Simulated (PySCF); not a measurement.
# Ta: atomic calculation

Ta, configuration 1s2 2s2 2p6 3s2 3p6 3d10 4s2 4p6 4d10 4f14 5s2 5p6 5d2 6s2 6p1, multiplicity 4. Computed at this level: unrestricted BLYP, def2-TZVPPD with ECP60, scalar-relativistic core potential (PySCF).

### Log (extracts)
```
damping factor = 0
level_shift factor = 0
DIIS = <class 'pyscf.scf.diis.CDIIS'>
diis_start_cycle = 1
diis_space = 10
diis_damp = 0
SCF conv_tol = 1e-09
SCF conv_tol_grad = None
number electrons alpha = 8  beta = 5
XC functionals = BLYP
    A. D. Becke.,  Phys. Rev. A 38, 3098 (1988)
    C. Lee, W. Yang, and R. G. Parr.,  Phys. Rev. B 37, 785 (1988)
    B. Miehlich, A. Savin, H. Stoll, and H. Preuss.,  Chem. Phys. Lett. 157, 200 (1989)
cycle= 1 E= -56.7000965490448  delta_E= -0.0051  |g|= 0.0616  |ddm|= 0.69
cycle= 2 E= -56.6990072499641  delta_E= 0.00109  |g|= 0.0783  |ddm|= 0.536
cycle= 3 E= -56.7056735025749  delta_E= -0.00667  |g|= 0.00907  |ddm|= 0.267
cycle= 4 E= -56.7061887231572  delta_E= -0.000515  |g|= 0.00894  |ddm|=  0.1
cycle= 5 E= -56.7063037180893  delta_E= -0.000115  |g|= 0.0083  |ddm|= 0.0255
cycle= 6 E= -56.706644104345  delta_E= -0.00034  |g|= 0.00676  |ddm|= 0.0828
cycle= 7 E= -56.7069947594905  delta_E= -0.000351  |g|= 0.00289  |ddm|= 0.157
cycle= 8 E= -56.7069966557783  delta_E= -1.9e-06  |g|= 0.0013  |ddm|= 0.0182
cycle= 9 E= -56.7070095255368  delta_E= -1.29e-05  |g|= 0.00058  |ddm|= 0.0417
cycle= 10 E= -56.7070104969339  delta_E= -9.71e-07  |g|= 0.000243  |ddm|= 0.00476
cycle= 11 E= -56.7070107881134  delta_E= -2.91e-07  |g|= 4.78e-05  |ddm|= 0.00538
cycle= 12 E= -56.707010796528  delta_E= -8.41e-09  |g|= 1.15e-06  |ddm|= 0.000755
cycle= 13 E= -56.7070107965304  delta_E= -2.44e-12  |g|= 2.85e-07  |ddm|= 9.06e-06
converged SCF energy = -56.7070107965304  <S^2> = 4.1263237  2S+1 = 4.1839329
```

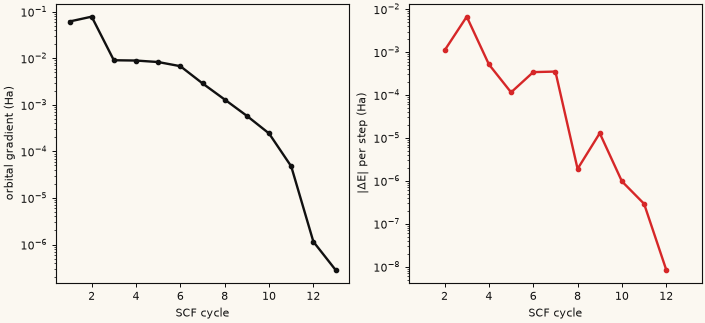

Convergence: orbital gradient and change of the energy from step to step (the smallest changes aren't drawn) against the SCF cycle. The residual falls almost steadily, with no more than small rises or pauses. It goes from 0.062 to 2.9×10⁻⁷ in 13 steps.

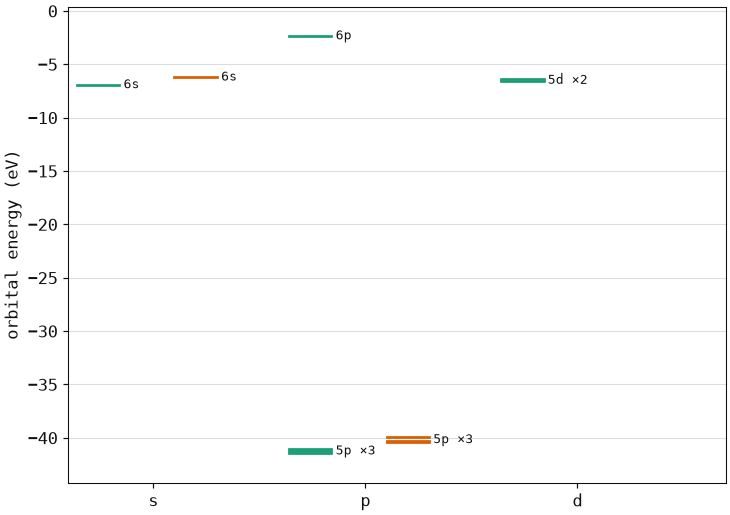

Orbital energies of the mean field, from the top down to −41.5 eV, by angular momentum, α spin at the left of each column and β at the right; ×n counts the orbitals under one label. Empty levels that the record names by l alone aren't drawn. The highest filled orbital is 6p α at −2.35 eV, the lowest empty one d α at −5.88 eV.

### Input
```python
from pyscf import gto, scf, dft, mp, cc
mol = gto.M(atom="Ta 0 0 0", charge=0, spin=3, symmetry="D2h",
            basis="def2-TZVPPD",
            ecp="def2-TZVPPD")
mf = dft.UKS(mol, xc="BLYP")
mf.irrep_nelec = {'Ag': (3, 2), 'B1g': (1, 0), 'B1u': (1, 1), 'B2u': (2, 1), 'B3u': (1, 1)}
mf.kernel()
```

The script is an equivalent of what the driver set up; the driver started from orbitals of its own, so the log can be shorter than this script's would be, and it computed the properties (radii, ⟨L²⟩, response) afterwards. It held the occupations shell by shell, which the script's counts by irreducible representation don't always enforce.

### Key numbers

| quantity | value |
| --- | --- |
| outcome | converged |
| total energy (valence electrons, under a core potential) | −56.707011 hartree |
| ⟨S²⟩ | 4.126 |
| ⟨L²⟩ | 15.02 |
| SCF iterations | 13 |
| hardware | 1 CPU thread, shared host |
| CPU time | 2.3 s (integrals apart) |

### Notes

The driver held the occupations shell by shell, and empty d levels lie below the filled 6p. This is not the ground configuration of the species. ⟨L²⟩ departs from that of the intended term, so the determinant mixes terms.
